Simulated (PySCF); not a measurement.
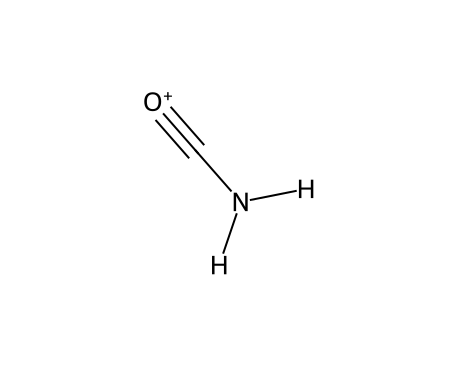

Simulated data, not a measurement (program: PySCF).

A structural formula. State: charge +1, singlet.

Q: Transcribe the drawing into SMILES.

A: NC#[O+]

Q: What is the molecular formula?

A: CH2NO, charge +1.

Q: An optimisation with PBE0-D3(BJ)/def2-SVP gave a structure of which point group?

A: C2v.

Timing: the PBE0-D3(BJ)/def2-SVP geometry optimisation behind this (5 atoms in its input) took 2.5 s (wall time) on one thread of Arm Neoverse V2, with a peak memory of 0.26 GiB. The host was shared with other jobs, which can slow a run.
